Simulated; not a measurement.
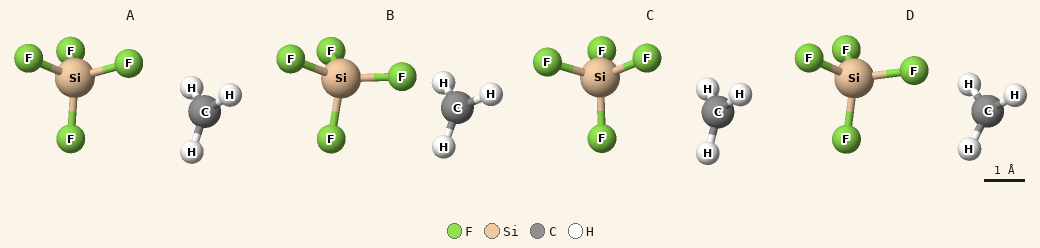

4 geometries from one relaxation of CH3F4Si (multiplicity 2) (started from a transition state, displaced along its imaginary mode), in shuffled order. The picture is a ball-and-stick view, seen at a tilt.

Computed with an electronic-structure code, UKS PBE0-D4/def2-TZVP. Settings: force threshold 0.005 eV/Å; at most 200 steps.

Question: Order the frames from highest to lowest energy.

Answer: B, D, A, C. They are steps 0, 2, 4, 12, at +1.325 eV, +0.252 eV, +0.025 eV relative to the last. The energy falls by 1.325 eV in 10 accepted moves (12 points after the start). Largest force component: 2.6 eV/Å at the start, 0.003 eV/Å at the end. The line search rejected the trial steps at points 8, 10 of the run, counted from 0. An F atom moves most after the best rigid fit: 1.04 Å. Largest moves by element: F 1.04 Å, H 0.35 Å, C 0.24 Å, Si 0.06 Å. Some distances before and after: F–Si 1.634 → 1.564 Å, C–H 1.101 → 1.080 Å, C–H 1.064 → 1.080 Å, F–Si 1.557 → 1.562 Å. Bond angles that change, for instance: F–Si–F 138.4° → 108.7°, F–Si–F 101.2° → 110.2°, F–Si–F 102.3° → 108.7°.

Cost: the PBE0-D4/def2-TZVP run behind this (9 atoms in its input) took 24 s (wall time) on one NVIDIA H100 GPU, with 4 threads of AMD EPYC 7R13. The host and GPU were shared with other jobs. The program was a development build.
